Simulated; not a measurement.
**GeH₄F₂: nudged elastic band**

- system: GeH₄F₂
- method: RKS PBE/def2-SVP

It belongs to a series of runs on one base structure; here: band between the two ends. Figures and captions count atoms from 1; the log counts them from 0 in places.

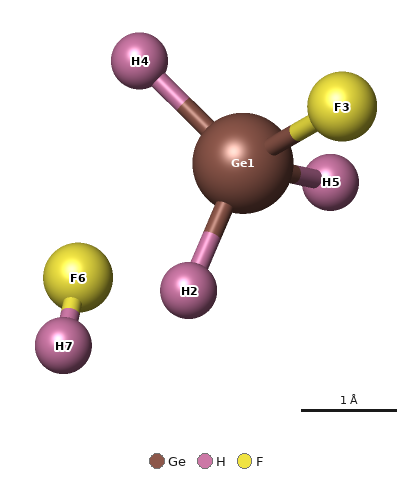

**Figure 1.** The input geometry (ball-and-stick view, seen at a tilt; atoms are numbered from 1 in the order of the input). Sticks mark near contacts. Bond lengths as drawn: F–Ge 1.77 Å, F–H 0.94 Å and Ge–H 1.54 to 1.55 Å.

### Results in brief

- outcome: converged
- highest image above the start: 1.081 eV
- highest image above the end: 1.594 eV
- hardware: 1 thread of Arm Neoverse V1, 24 GiB of memory available, shared host
- wall time: 4.2 min
- peak memory: 0.14 GiB

Whether the highest image is a saddle point, and of what order, was not checked.

### Input
```yaml
crystal:
  periodic: [false, false, false]
  atoms:
    - { symbol: Ge, position_ang: [0.200868, 0.000169, -0.074293] }
    - { symbol: H, position_ang: [0.342185, 0.000414, 1.473902] }
    - { symbol: F, position_ang: [1.86439, -0.000124, -0.673084] }
    - { symbol: H, position_ang: [-0.440194, 1.298018, -0.613688] }
    - { symbol: H, position_ang: [-0.440462, -1.297735, -0.613248] }
    - { symbol: F, position_ang: [-2.347202, -1.3e-05, 1.172943] }
    - { symbol: H, position_ang: [-1.943284, -0.00073, 2.017368] }
basis:
  gaussian: { orbitals: def2-SVP }
hamiltonian:
  xc: pbe
neb:
  order_check: false
  images: 9
  f_tol: 0.03
  max_iterations: 60
  final_atoms:
    - { symbol: Ge, position_ang: [-0.47619179, 0.00020054, -0.88911688] }
    - { symbol: H, position_ang: [-0.02199788, -0.00040269, 2.91991822] }
    - { symbol: F, position_ang: [0.47631165, 8.728e-05, 0.584179] }
    - { symbol: H, position_ang: [-0.20640916, 1.33345054, -1.61768888] }
    - { symbol: H, position_ang: [-0.20680435, -1.33315046, -1.6176515] }
    - { symbol: F, position_ang: [-2.14251499, 0.00045241, -0.3611012] }
    - { symbol: H, position_ang: [-0.18609249, -0.0006386, 3.67136123] }
  initial_path:
    images:
      - { positions_ang: [[0.200868, 0.000169, -0.074293], [0.342185, 0.000414, 1.473902], [1.86439, -0.000124, -0.673084], [-0.440194, 1.298018, -0.613688], [-0.440462, -1.297735, -0.613248], [-2.347202, -1.3e-05, 1.172943], [-1.943284, -0.00073, 2.017368]] }
      - { positions_ang: [[0.1626398, 0.00013542, -0.05738367], [0.26594619, 0.00033118, 1.5610473], [1.81306294, -9.81e-05, -0.64013253], [-0.49351424, 1.29137432, -0.59585054], [-0.49372735, -1.29114808, -0.59549883], [-2.25469528, -1.121e-05, 1.05558456], [-1.76341107, -0.00058452, 1.96213371]] }
      - { positions_ang: [[0.12441161, 0.00010184, -0.04047434], [0.18970737, 0.00024836, 1.6481926], [1.76173588, -7.221e-05, -0.60718106], [-0.54683448, 1.28473063, -0.57801308], [-0.54699269, -1.28456117, -0.57774966], [-2.16218855, -9.43e-06, 0.93822612], [-1.58353813, -0.00043903, 1.90689942]] }
      - { positions_ang: [[0.08618341, 6.826e-05, -0.02356501], [0.11346856, 0.00016554, 1.7353379], [1.71040882, -4.631e-05, -0.57422959], [-0.60015472, 1.27808695, -0.56017562], [-0.60025804, -1.27797425, -0.56000049], [-2.06968183, -7.64e-06, 0.82086769], [-1.4036652, -0.00029355, 1.85166513]] }
      - { positions_ang: [[0.04795522, 3.468e-05, -0.00665568], [0.03722975, 8.271e-05, 1.82248319], [1.65908176, -2.041e-05, -0.54127812], [-0.65347496, 1.27144326, -0.54233816], [-0.65352339, -1.27138734, -0.54225132], [-1.97717511, -5.85e-06, 0.70350925], [-1.22379227, -0.00014806, 1.79643084]] }
      - { positions_ang: [[0.00972702, 1.1e-06, 0.01025365], [-0.03900907, -1.1e-07, 1.90962849], [1.6077547, 5.48e-06, -0.50832666], [-0.70679519, 1.26479958, -0.5245007], [-0.70678873, -1.26480042, -0.52450215], [-1.88466839, -4.06e-06, 0.58615081], [-1.04391934, -2.58e-06, 1.74119655]] }
      - { positions_ang: [[-0.08745674, 4.099e-05, -0.16962046], [-0.03560683, -8.063e-05, 2.11168644], [1.38146609, 2.184e-05, -0.28982552], [-0.60671799, 1.27852977, -0.74313833], [-0.60679186, -1.27847043, -0.74313202], [-1.93623771, 8.723e-05, 0.39670041], [-0.87235397, -0.00012978, 2.12722949]] }
      - { positions_ang: [[-0.18464051, 8.088e-05, -0.34949456], [-0.03220459, -0.00016114, 2.31374438], [1.15517748, 3.82e-05, -0.07132439], [-0.50664078, 1.29225996, -0.96177597], [-0.50679498, -1.29214044, -0.96176189], [-1.98780703, 0.00017852, 0.20725001], [-0.7007886, -0.00025699, 2.51326242]] }
      - { positions_ang: [[-0.28182427, 0.00012076, -0.52936867], [-0.02880235, -0.00024166, 2.51580233], [0.92888887, 5.456e-05, 0.14717674], [-0.40656357, 1.30599015, -1.1804136], [-0.4067981, -1.30581044, -1.18039176], [-2.03937635, 0.00026982, 0.0177996], [-0.52922323, -0.00038419, 2.89929536]] }
      - { positions_ang: [[-0.37900803, 0.00016065, -0.70924278], [-0.02540012, -0.00032218, 2.71786028], [0.70260026, 7.092e-05, 0.36567787], [-0.30648636, 1.31972035, -1.39905124], [-0.30680123, -1.31948045, -1.39902163], [-2.09094567, 0.00036111, -0.1716508], [-0.35765786, -0.0005114, 3.2853283]] }
      - { positions_ang: [[-0.47619179, 0.00020054, -0.88911688], [-0.02199788, -0.00040269, 2.91991822], [0.47631165, 8.728e-05, 0.584179], [-0.20640916, 1.33345054, -1.61768888], [-0.20680435, -1.33315046, -1.6176515], [-2.14251499, 0.00045241, -0.3611012], [-0.18609249, -0.0006386, 3.67136123]] }
```

Launched with:
```bash
dft run input.yaml --threads 1 --pin off --max-ram 2048MiB --backend cpu --events-out ev --progress --plain --runs-dir out
```

### Log
```
Engine: dft, aarch64-unknown-linux-gnu
Functional definition: PBE
  parameter kappa = 0.804
  parameter beta = 0.06672455060314922
  exchange = pbe_x(kappa = kappa, mu = beta*pi^2/3)
  correlation = pbe_c(beta = beta)
879 factors; their error is unknown
mean field evaluation 1: about -61988.8504 eV, gradient 4.8e1 eV
mean field evaluation 2: about -61976.4524 eV, gradient 1.0e2 eV
mean field evaluation 4: about -61992.0971 eV, gradient 4.9e0 eV
mean field evaluation 8: about -61992.0784 eV, gradient 6.4e-2 eV
mean field -61992.07844302 eV, -2278.1668630412 hartree, gradient 3.4e-5 eV, S^2 0.000000; 0 other end points of the search recorded, 0 dependent functions left out
the calculation of the forces begins
reference -61992.07847274 eV, -2278.1668641330 hartree; 27, 27 occupied and 53, 53 virtual orbitals, 879 factors
879 factors; their error is unknown
mean field evaluation 16: about -61972.1567 eV, gradient 1.2e2 eV
mean field -61992.59112836 eV, -2278.1857038797 hartree, gradient 2.8e-5 eV, S^2 0.000000; 0 other end points of the search recorded, 0 dependent functions left out
[... from here on the field's lines of each further geometry are left out, up to the last ...]
NEB iter   1: max|band force component| = 3.374e1 eV/Å  barrier→ = 5.4823 eV  barrier← = 5.9950 eV  Δτ_max = 0.2000 Å  (268 SCF iters)
NEB iter   2: max|band force component| = 1.129e1 eV/Å  barrier→ = 1.6876 eV  barrier← = 2.2002 eV  Δτ_max = 0.2000 Å  (289 SCF iters)
NEB iter   3: max|band force component| = 5.180e0 eV/Å  barrier→ = 1.1003 eV  barrier← = 1.6130 eV  Δτ_max = 0.2000 Å  (277 SCF iters)
NEB iter   4: max|band force component| = 1.806e0 eV/Å  barrier→ = 1.3200 eV  barrier← = 1.8326 eV  Δτ_max = 0.2000 Å  (271 SCF iters)
NEB iter   5: max|band force component| = 1.617e0 eV/Å  barrier→ = 1.0912 eV  barrier← = 1.6039 eV  Δτ_max = 0.1994 Å  (245 SCF iters)
NEB iter   6: max|band force component| = 3.379e0 eV/Å  barrier→ = 1.2768 eV  barrier← = 1.7895 eV  Δτ_max = 0.0994 Å  (250 SCF iters)
NEB iter   7: max|band force component| = 1.972e0 eV/Å  barrier→ = 1.1508 eV  barrier← = 1.6634 eV  Δτ_max = 0.1001 Å  (239 SCF iters)
NEB iter   8: max|band force component| = 1.027e0 eV/Å  barrier→ = 0.9503 eV  barrier← = 1.4629 eV  Δτ_max = 0.2000 Å  (240 SCF iters)
NEB iter   9: max|band force component| = 7.308e-1 eV/Å  barrier→ = 0.7361 eV  barrier← = 1.2488 eV  Δτ_max = 0.0929 Å  (243 SCF iters)
NEB iter  10: max|band force component| = 1.186e0 eV/Å  barrier→ = 0.7336 eV  barrier← = 1.2463 eV  CI = image 2  Δτ_max = 0.2000 Å  (233 SCF iters)
NEB iter  11: max|band force component| = 1.317e0 eV/Å  barrier→ = 1.1244 eV  barrier← = 1.6370 eV  CI = image 2  Δτ_max = 0.1000 Å  (237 SCF iters)
NEB iter  12: max|band force component| = 4.301e-1 eV/Å  barrier→ = 1.0870 eV  barrier← = 1.5997 eV  CI = image 2  Δτ_max = 0.0925 Å  (226 SCF iters)
NEB iter  13: max|band force component| = 1.476e-1 eV/Å  barrier→ = 1.0827 eV  barrier← = 1.5954 eV  CI = image 2  Δτ_max = 0.0112 Å  (232 SCF iters)
NEB iter  14: max|band force component| = 5.670e-2 eV/Å  barrier→ = 1.0815 eV  barrier← = 1.5942 eV  CI = image 2  Δτ_max = 0.0287 Å  (215 SCF iters)
the calculation of the forces begins
reference -61992.58810825 eV, -2278.1855928927 hartree; 27, 27 occupied and 53, 53 virtual orbitals, 879 factors
879 factors; their error is unknown
mean field evaluation 1120: about -61990.9970 eV, gradient 6.6e-4 eV
mean field -61990.99704445 eV, -2278.1271223767 hartree, gradient 2.2e-5 eV, S^2 0.000000; 1 other end points of the search recorded, 0 dependent functions left out
the calculation of the forces begins
reference -61990.99707299 eV, -2278.1271234254 hartree; 27, 27 occupied and 53, 53 virtual orbitals, 879 factors
NEB iter  15: max|band force component| = 2.645e-2 eV/Å  barrier→ = 1.0814 eV  barrier← = 1.5941 eV  CI = image 2  Δτ_max = 0.0000 Å  (422 SCF iters)
```

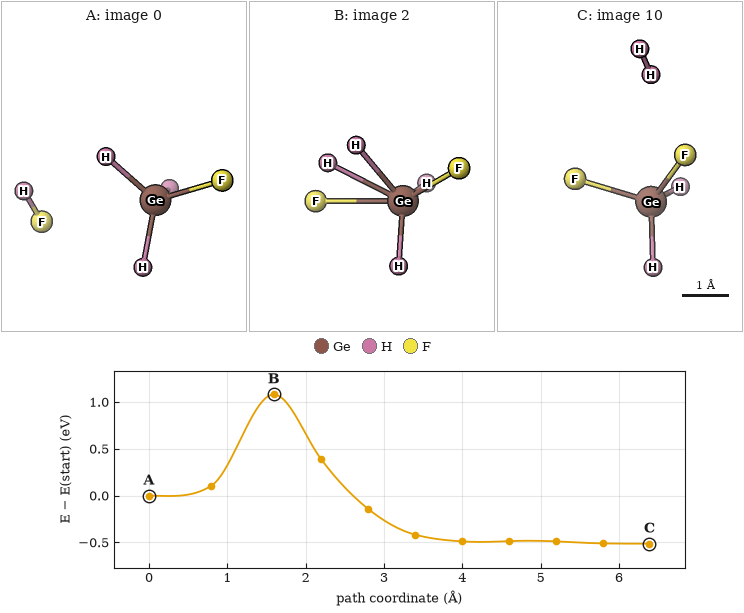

**Figure 2.** Images of the last band (counted from 0; ball-and-stick, seen at a tilt) above the energy along the path; the line is a cubic interpolation that uses the forces. The highest image is number 2, 1.081 eV above the start and 1.594 eV above the end (the climbing image); the end lies 0.513 eV below the start. The path is 6.39 Å long. The band converged in 15 iterations.

```
Total energy: -61990.99707299 eV, -2278.1271234254 hartree
Atom 0 at    -0.267161     0.002681    -0.100086 Å, force    -0.017409     0.001839    -0.013199 eV/Å
Atom 1 at     0.039241    -0.026962     1.707456 Å, force     0.004682     0.002948     0.011768 eV/Å
Atom 2 at     1.511204     0.013223    -0.092585 Å, force     0.000078    -0.002366     0.003416 eV/Å
Atom 3 at    -0.580113     1.366082    -0.741320 Å, force     0.002793     0.000464     0.000122 eV/Å
Atom 4 at    -0.577514    -1.371185    -0.719190 Å, force     0.000632     0.000176    -0.002011 eV/Å
Atom 5 at    -1.984763     0.024077     0.967638 Å, force     0.027767    -0.004764     0.006652 eV/Å
Atom 6 at    -0.904593    -0.007918     1.667988 Å, force    -0.018543     0.001704    -0.006747 eV/Å
Dipole moment:    -0.104577    -0.008144    -0.065945 e Å
this run last wrote the band of iteration 15 to [file]
```

### The last band as extended XYZ (Å, eV, eV/Å)
```
7
Properties=species:S:1:pos:R:3:forces:R:3 image=0 energy=-61992.07844
Ge    0.2009    0.0002   -0.0743    0.0107  -0.0001  -0.0002
H     0.3422    0.0004    1.4739   -0.0012   0.0000  -0.0022
F     1.8644   -0.0001   -0.6731   -0.0104   0.0000   0.0029
H    -0.4402    1.2980   -0.6137    0.0000   0.0008  -0.0006
H    -0.4405   -1.2977   -0.6132    0.0001  -0.0008  -0.0006
F    -2.3472    0.0000    1.1729    0.0085   0.0000   0.0125
H    -1.9433   -0.0007    2.0174   -0.0077   0.0000  -0.0118
7
Properties=species:S:1:pos:R:3:forces:R:3 image=1 energy=-61991.97219
Ge    0.0304   -0.0016   -0.0574    0.2164  -0.0033   0.0283
H     0.0942   -0.0120    1.5240    0.0428   0.0101  -0.1345
F     1.7612    0.0078   -0.3746    0.1827  -0.0056  -0.2074
H    -0.5309    1.3066   -0.6585    0.0358  -0.0418   0.0609
H    -0.5240   -1.3137   -0.6567    0.0365   0.0409   0.0460
F    -2.2033    0.0127    1.2053   -0.1515  -0.0066   0.1777
H    -1.3913    0.0002    1.7079   -0.3627   0.0064   0.0290
7
Properties=species:S:1:pos:R:3:forces:R:3 image=2 energy=-61990.99704
Ge   -0.2672    0.0027   -0.1001   -0.0174   0.0018  -0.0132
H     0.0392   -0.0270    1.7075    0.0047   0.0029   0.0118
F     1.5112    0.0132   -0.0926    0.0001  -0.0024   0.0034
H    -0.5801    1.3661   -0.7413    0.0028   0.0005   0.0001
H    -0.5775   -1.3712   -0.7192    0.0006   0.0002  -0.0020
F    -1.9848    0.0241    0.9676    0.0278  -0.0048   0.0067
H    -0.9046   -0.0079    1.6680   -0.0185   0.0017  -0.0067
7
Properties=species:S:1:pos:R:3:forces:R:3 image=3 energy=-61991.68341
Ge   -0.4322    0.0066   -0.2424   -0.3412   0.0082  -0.2874
H     0.1298   -0.0299    1.9246    0.1655  -0.0139   0.4383
F     1.3276    0.0222    0.0567   -0.3629   0.0058   0.3117
H    -0.5952    1.3921   -0.8778   -0.0138   0.0545  -0.2684
H    -0.5846   -1.4004   -0.8339   -0.0189  -0.0467  -0.2386
F    -1.9565    0.0284    0.7550    0.0640   0.0140  -0.4292
H    -0.6526   -0.0189    1.9077    0.5073  -0.0220   0.4737
7
Properties=species:S:1:pos:R:3:forces:R:3 image=4 energy=-61992.21613
Ge   -0.4890    0.0091   -0.4190   -0.0710   0.0066  -0.2022
H     0.2055   -0.0365    2.1947    0.0912  -0.0115   0.3052
F     1.1696    0.0342    0.1816   -0.1788   0.0113   0.1297
H    -0.6123    1.3756   -1.1095   -0.0232  -0.0196  -0.2569
H    -0.6002   -1.3915   -1.0415   -0.0267   0.0155  -0.2372
F    -1.8765    0.0377    0.6797    0.0950   0.0122  -0.0754
H    -0.5609   -0.0285    2.2040    0.1134  -0.0146   0.3367
7
Properties=species:S:1:pos:R:3:forces:R:3 image=5 energy=-61992.49335
Ge   -0.5119    0.0094   -0.5723   -0.0268   0.0079  -0.0608
H     0.2503   -0.0378    2.5059    0.0380  -0.0041   0.1305
F     1.0508    0.0415    0.2210   -0.0552   0.0037   0.0116
H    -0.6231    1.3386   -1.3429   -0.0074  -0.0163  -0.1008
H    -0.6113   -1.3635   -1.2644   -0.0088   0.0118  -0.0923
F    -1.8030    0.0424    0.6162    0.0545   0.0023  -0.0231
H    -0.5155   -0.0305    2.5265    0.0056  -0.0053   0.1349
7
Properties=species:S:1:pos:R:3:forces:R:3 image=6 energy=-61992.56630
Ge   -0.4625    0.0022   -0.7074   -0.0002   0.0051   0.0097
H     0.0800   -0.0107    3.0222   -0.0070  -0.0010   0.0484
F     1.0562    0.0118    0.1576   -0.0095  -0.0018  -0.0239
H    -0.5690    1.3321   -1.4819   -0.0031  -0.0029  -0.0192
H    -0.5673   -1.3411   -1.4587   -0.0023   0.0018  -0.0166
F    -1.7161    0.0131    0.5199    0.0163  -0.0019  -0.0140
H    -0.5850   -0.0074    2.6382    0.0059   0.0007   0.0155
7
Properties=species:S:1:pos:R:3:forces:R:3 image=7 energy=-61992.56411
Ge   -0.4356   -0.0002   -0.8506    0.0037  -0.0016   0.0099
H     0.0208    0.0012    3.3779   -0.0091   0.0001   0.0141
F     1.0358   -0.0021    0.0921    0.0069   0.0006  -0.0081
H    -0.5022    1.3324   -1.6271   -0.0052   0.0005   0.0094
H    -0.5025   -1.3303   -1.6313   -0.0053  -0.0002   0.0085
F    -1.7313   -0.0022    0.3275    0.0109   0.0008   0.0173
H    -0.6487    0.0012    3.0013   -0.0019  -0.0002  -0.0511
7
Properties=species:S:1:pos:R:3:forces:R:3 image=8 energy=-61992.56617
Ge   -0.4264    0.0001   -0.7972    0.0017  -0.0002   0.0031
H     0.0329   -0.0002    2.8950    0.0047   0.0000  -0.0375
F     0.9505   -0.0002    0.2849   -0.0062   0.0001   0.0130
H    -0.4130    1.3323   -1.5767    0.0041   0.0003   0.0042
H    -0.4131   -1.3319   -1.5771    0.0041  -0.0002   0.0040
F    -1.8314    0.0000    0.2421   -0.0105   0.0001  -0.0038
H    -0.6633   -0.0002    3.2189    0.0021   0.0000   0.0171
7
Properties=species:S:1:pos:R:3:forces:R:3 image=9 energy=-61992.58807
Ge   -0.4456    0.0002   -0.8202   -0.0004   0.0000  -0.0008
H    -0.0706   -0.0003    2.7579   -0.0019   0.0000  -0.0030
F     0.7395    0.0000    0.4726   -0.0052   0.0000   0.0043
H    -0.3038    1.3338   -1.5831    0.0020   0.0000  -0.0003
H    -0.3041   -1.3335   -1.5831    0.0020   0.0001  -0.0003
F    -1.9955    0.0003   -0.0144   -0.0039   0.0000  -0.0054
H    -0.3837   -0.0005    3.4602    0.0075   0.0000   0.0055
7
Properties=species:S:1:pos:R:3:forces:R:3 image=10 energy=-61992.59113
Ge   -0.4762    0.0002   -0.8891   -0.0161   0.0000   0.0227
H    -0.0220   -0.0004    2.9199   -0.0013   0.0000  -0.0015
F     0.4763    0.0001    0.5842   -0.0136   0.0000  -0.0199
H    -0.2064    1.3335   -1.6177    0.0000  -0.0010   0.0027
H    -0.2068   -1.3332   -1.6177    0.0000   0.0010   0.0027
F    -2.1425    0.0005   -0.3611    0.0298   0.0000  -0.0080
H    -0.1861   -0.0006    3.6714    0.0011   0.0000   0.0013
```
